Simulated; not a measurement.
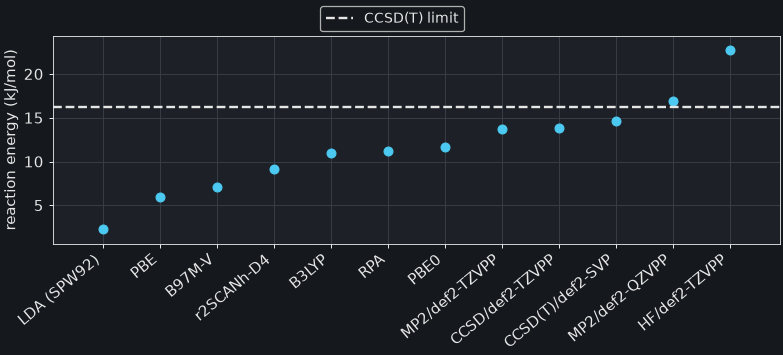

Electronic reaction energy of SbH₃Te ([SbH2][TeH]) + AsNH₄ (N[AsH2]) → AsNH₄Te (N[AsH][TeH]) + SbH₃ ([SbH3]) (SMILES in brackets) at several levels (functionals in def2-TZVPP unless a basis is named), isolated molecules at PBE0-D4 triple-zeta geometries, minima by their frequencies, no zero-point or thermal terms. The line is frozen-core CCSD(T) at the basis limit (MP2 extrapolated from triple and quadruple zeta, plus CCSD(T) less MP2 in a smaller set). RPA holds a correlation term that converges slowly with the basis, so part of the distance to the limit is basis error. No dispersion term is added to PBE, B3LYP and PBE0. The distance of MP2/def2-TZVPP, CCSD/def2-TZVPP, CCSD(T)/def2-SVP and MP2/def2-QZVPP to the limit includes basis error. Core potentials past Kr. The limit lies 4.9 kJ/mol from CCSD(T)/def2-TZVPP, so the line itself is uncertain by a part of that.

Which level comes closest to the line (CCSD(T) limit), and which misses most?

Closest MP2/def2-QZVPP (16.9 kJ/mol), against 16.2 kJ/mol; farthest LDA (SPW92) (2.3 kJ/mol).

Give the values.

| level | kJ/mol | less CCSD(T) limit |
| --- | --- | --- |
| LDA (SPW92) | 2.3 | −13.9 |
| PBE | 6.0 | −10.2 |
| B97M-V | 7.1 | −9.1 |
| r2SCANh-D4 | 9.1 | −7.1 |
| B3LYP | 10.9 | −5.3 |
| RPA | 11.2 | −5.0 |
| PBE0 | 11.6 | −4.6 |
| MP2/def2-TZVPP | 13.7 | −2.5 |
| CCSD/def2-TZVPP | 13.8 | −2.4 |
| CCSD(T)/def2-SVP | 14.7 | −1.5 |
| MP2/def2-QZVPP | 16.9 | 0.7 |
| HF/def2-TZVPP | 22.7 | 6.5 |
| CCSD(T) limit | 16.2 | 0.0 |

Caveats: no scalar relativity up to krypton; outer-core shells are correlated without core-valence functions, which makes the correlated values less sure; spin-orbit coupling is left out, and with Sb and Te it can shift these values.
